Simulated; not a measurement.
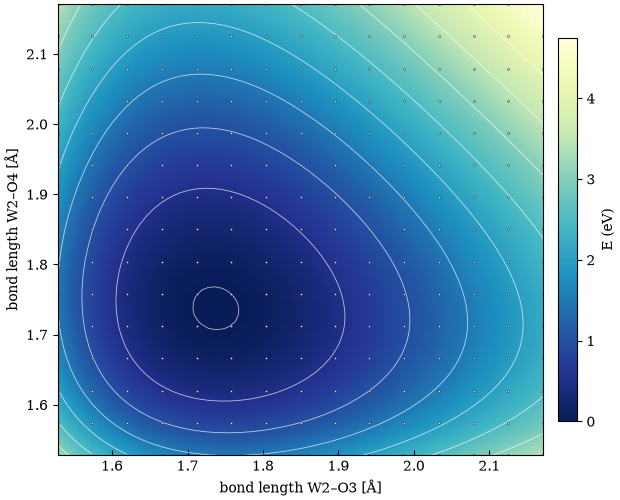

O₃W, SMILES [O]=[W](=[O])=[O]. The first coordinate is: bond length W2–O3; the second: bond length W2–O4. Nothing is relaxed (all other coordinates rigid). The grid has 15 × 15 points; 120 points were computed and 105 follow by symmetry. Points are written as (first, second). Energies are in eV, from the lowest grid point. The calculation used an electronic-structure code, RKS PBE-D4/def2-TZVP.

The picture shows a smooth colour map with a few white contour lines, dots at the grid points. Between grid points the surface is interpolated.

The lowest grid point is at (1.758 Å, 1.758 Å). No other kind of well shows on this grid. The highest grid point, (2.171 Å, 2.171 Å), lies 4.75 eV above the lowest. Round the minimum the two coordinates are weakly coupled (coupling 0.08 in units of the two stiffnesses).

The system is changed to S3W, SMILES [S]=[W](=[S])=[S]; the new grid has 15 × 15 points, laid about the new relaxed structure.

What does this change do to the map?

The minimum (interpolated where it lies between grid points) moves from about (1.737 Å, 1.737 Å) to about (2.146 Å, 2.146 Å). The curvature at the minimum changes from about 48 to 27 eV/Å² along bond length W2–O3 and from about 48 to 27 eV/Å² along bond length W2–O4.

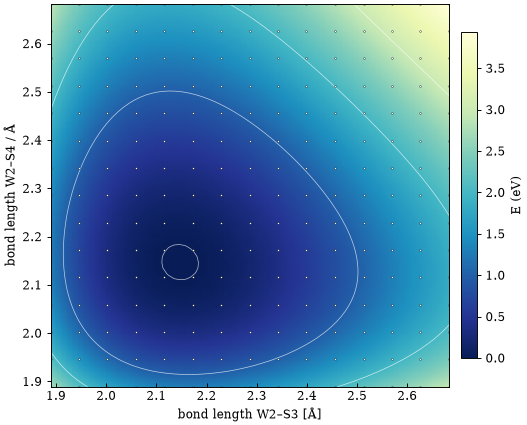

The map after the change, on a colour scale of its own. The picture shows a smooth colour map with a few white contour lines, dots at the grid points. Between grid points the surface is interpolated.

Run times: of two timed runs behind this (inputs of 4 atoms), the shorter needed 6.2 min of wall time and the longer 38 min, on one thread of AMD EPYC 9R14 (Zen 4) or Arm Neoverse N1. Launch command: `dft run input.yaml --threads 1 --pin off --max-ram 2560MiB --backend cpu --events-out ev --progress --plain --runs-dir out`. The hosts were shared, so the times are rough. The program was a development build.
